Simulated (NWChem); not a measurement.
# Energy and gradient calculation, with input and output: CF2

System: CF2.
Method: HF/3-21G, RHF (NWChem 7.3.0).

The geometry comes from this level: PBE0-D4/def2-TZVP.

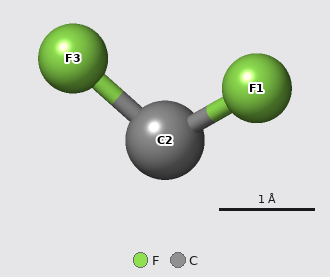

The structure (ball-and-stick view, seen at a tilt; atoms are numbered from 1 in the order of the input). Bond lengths as drawn: C–F 1.30 Å.

Input file
```
start mymol
title "CF2 gradient"
memory stack 880 mb heap 220 mb global 1100 mb

geometry units angstrom noautosym nocenter noautoz
 load mymol.xyz
end

basis spherical bse
 F library 3-21G
 C library 3-21G
end

scf
 thresh 1e-08
 maxiter 80
 noprint "final vectors analysis"
end

task scf gradient
```

File mymol.xyz
```
3
CF2 gradient
F      0.316310     0.971410     0.281600
C      0.382340    -0.318520     0.175150
F     -0.698640    -0.652890    -0.456750
```

Machine: 1 thread of Intel Xeon (Granite Rapids), 192 GiB of memory available, shared host.

Run as:
```bash
nwchem mymol.nw > mymol.out
```

Output
```
Northwest Computational Chemistry Package (NWChem) 7.3.0
             --------------------------------------------------------

           Job information
           ---------------

    nwchem branch   = 7.3.0
    use scalapack   = T
    input           = mymol.nw
    prefix          = mymol.
    data base       = ./mymol.db
    status          = startup
    nproc           =        1

           Memory information
           ------------------

    heap     =     28835834 doubles =      220.0 Mbytes
    stack    =    115343359 doubles =      880.0 Mbytes
    global   =    144179200 doubles =     1100.0 Mbytes (distinct from heap & stack)
    total    =    288358393 doubles =     2200.0 Mbytes
    verify   = yes
    hardfail = no

           Directory information
           ---------------------

  0 permanent = .
  0 scratch   = .

                                NWChem Input Module
                                -------------------

                                   CF2 gradient
                                   ------------

 Scaling coordinates for geometry "geometry" by  1.889725989
 (inverse scale =  0.529177249)

                             Geometry "geometry" -> ""
                             -------------------------

 Output coordinates in angstroms (scale by  1.889725989 to convert to a.u.)

  No.       Tag          Charge          X              Y              Z
 ---- ---------------- ---------- -------------- -------------- --------------
    1 F                    9.0000     0.31631000     0.97141000     0.28160000
    2 C                    6.0000     0.38234000    -0.31852000     0.17515000
    3 F                    9.0000    -0.69864000    -0.65289000    -0.45675000

      Atomic Mass
      -----------

      F                 18.998400
      C                 12.000000

 Effective nuclear repulsion energy (a.u.)      64.9794296280

            Nuclear Dipole moment (a.u.)
            ----------------------------
        X                 Y               Z
 ---------------- ---------------- ----------------
    -2.1673834281     1.8057465656    -0.9929565207

            XYZ format geometry
            -------------------
     3
 geometry
 F                     0.31631000     0.97141000     0.28160000
 C                     0.38234000    -0.31852000     0.17515000
 F                    -0.69864000    -0.65289000    -0.45675000

 ==============================================================================
                                internuclear distances
 ------------------------------------------------------------------------------
       center one      |      center two      | atomic units |  angstroms
 ------------------------------------------------------------------------------
    2 C                |   1 F                |     2.44908  |     1.29600
    3 F                |   2 C                |     2.44909  |     1.29600
 ------------------------------------------------------------------------------
                         number of included internuclear distances:          2
 ==============================================================================

 ==============================================================================
                                 internuclear angles
 ------------------------------------------------------------------------------
        center 1       |       center 2       |       center 3       |  degrees
 ------------------------------------------------------------------------------
    1 F                |   2 C                |   3 F                |   104.73
 ------------------------------------------------------------------------------
                            number of included internuclear angles:          1
 ==============================================================================

                      Basis "ao basis" -> "" (spherical)
                      -----
  [basis functions not shown]

 Summary of "ao basis" -> "" (spherical)
 ------------------------------------------------------------------------------
       Tag                 Description            Shells   Functions and Types
 ---------------- ------------------------------  ------  ---------------------
 F                           3-21G                   5        9   3s2p
 C                           3-21G                   5        9   3s2p

                                 NWChem SCF Module
                                 -----------------

                                   CF2 gradient

  ao basis        = "ao basis"
  functions       =    27
  atoms           =     3
  closed shells   =    12
  open shells     =     0
  charge          =   0.00
  wavefunction    = RHF
  input vectors   = atomic
  output vectors  = ./mymol.movecs
  use symmetry    = F
  symmetry adapt  = F

 Summary of "ao basis" -> "ao basis" (spherical)
 ------------------------------------------------------------------------------
       Tag                 Description            Shells   Functions and Types
 ---------------- ------------------------------  ------  ---------------------
 F                           3-21G                   5        9   3s2p
 C                           3-21G                   5        9   3s2p

 Forming initial guess at       0.0s

      Superposition of Atomic Density Guess
      -------------------------------------

 Sum of atomic energies:        -235.17847715

      Non-variational initial energy
      ------------------------------

 Total energy =    -235.716021
 1-e energy   =    -456.930765
 2-e energy   =     156.235315
 HOMO         =      -0.270637
 LUMO         =       0.040980

 Starting SCF solution at       0.0s

 ----------------------------------------------
         Quadratically convergent ROHF

 Convergence threshold     :          1.000E-08
 Maximum no. of iterations :           80
 Final Fock-matrix accuracy:          1.000E-10
 ----------------------------------------------

              iter       energy          gnorm     gmax       time
             ----- ------------------- --------- --------- --------
                 1     -235.3225712354  8.88D-01  3.78D-01      0.0
                 2     -235.3691988260  2.59D-01  8.27D-02      0.1
                 3     -235.3734255815  2.34D-02  1.06D-02      0.1
                 4     -235.3734989415  1.64D-04  7.62D-05      0.1
                 5     -235.3734989448  1.36D-08  5.59D-09      0.2
                 6     -235.3734989448  1.71D-10  6.90D-11      0.2

       Final RHF  results
       ------------------

         Total SCF energy =   -235.373498944809
      One-electron energy =   -455.852133747119
      Two-electron energy =    155.499205174321
 Nuclear repulsion energy =     64.979429627990

        Time for solution =      0.1s

             Final eigenvalues
             -----------------

              1
    1  -26.2492
    2  -26.2486
    3  -11.4063
    4   -1.7547
    5   -1.6617
    6   -0.9376
    7   -0.8022
    8   -0.7843
    9   -0.7664
   10   -0.6806
   11   -0.6684
   12   -0.4668
   13    0.0984
   14    0.3823
   15    0.4479
   16    0.9012
   17    0.9055
   18    0.9259
   19    1.2217
   20    2.1066
   21    2.1775
   22    2.2598

 center of mass
 --------------
 x =  -0.10112867 y =   0.08425430 z =  -0.04633034

 moments of inertia (a.u.)
 ------------------
         117.674118568177         -46.999880057763         -30.328012436545
         -46.999880057763          66.396834975061         -36.595003160348
         -30.328012436545         -36.595003160348         142.588893601486

  Mulliken analysis of the total density
  --------------------------------------

    Atom       Charge   Shell Charges
 -----------   ------   -------------------------------------------------------
    1 F    9     9.38   1.99  0.45  2.46  1.56  2.93
    2 C    6     5.23   1.99  0.49  1.12  1.08  0.56
    3 F    9     9.38   1.99  0.45  2.46  1.56  2.93

       Multipole analysis of the density wrt the origin
       ------------------------------------------------

     L   x y z        total         open         nuclear
     -   - - -        -----         ----         -------
     0   0 0 0     -0.000000      0.000000     24.000000

     1   1 0 0     -0.046546      0.000000     -2.167383
     1   0 1 0      0.038784      0.000000      1.805747
     1   0 0 1     -0.021322      0.000000     -0.992957

     2   2 0 0    -11.950811      0.000000     22.035081
     2   1 1 0      0.068938      0.000000     21.926043
     2   1 0 1     -1.100789      0.000000     14.553485
     2   0 2 0    -12.569138      0.000000     46.201911
     2   0 1 1     -0.253460      0.000000     17.180663
     2   0 0 2    -10.570526      0.000000      9.910908

                              NWChem Gradients Module
                              -----------------------

                                   CF2 gradient

  wavefunction    =   RHF

                         RHF ENERGY GRADIENTS

    atom               coordinates                        gradient
                 x          y          z           x          y          z
   1 F       0.597739   1.835699   0.532147    0.001046  -0.028107  -0.002536
   2 C       0.722518  -0.601916   0.330986   -0.024474   0.020392  -0.011211
   3 F      -1.320238  -1.233783  -0.863132    0.023428   0.007716   0.013747

                 ----------------------------------------
                 |  Time  |  1-e(secs)   |  2-e(secs)   |
                 ----------------------------------------
                 |  CPU   |       0.00   |       0.03   |
                 ----------------------------------------
                 |  WALL  |       0.00   |       0.03   |
                 ----------------------------------------

 Task  times  cpu:        0.2s     wall:        0.2s
 Total times  cpu:        0.2s     wall:        0.2s
```

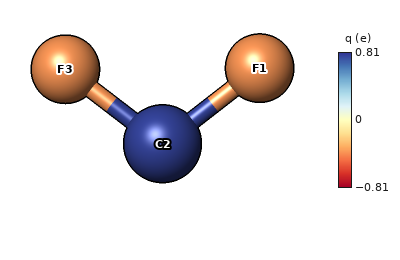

Mulliken charges, as the colour of each atom (ball-and-stick view, seen on its broad side; atoms are numbered from 1 in the order of the input; Mulliken charges depend strongly on the basis). By element: F −0.38 and C +0.77 e.

Results in brief

```json
{"quantity": "outcome", "value": "converged"}
{"quantity": "total energy", "value": "−235.373499 hartree"}
{"quantity": "basis functions", "value": "27"}
{"quantity": "largest force", "value": "1.737 eV/Å"}
{"quantity": "dipole moment", "value": "0.16 D"}
{"quantity": "wall time", "value": "0.81 s"}
{"quantity": "peak memory", "value": "0.097 GiB"}
```
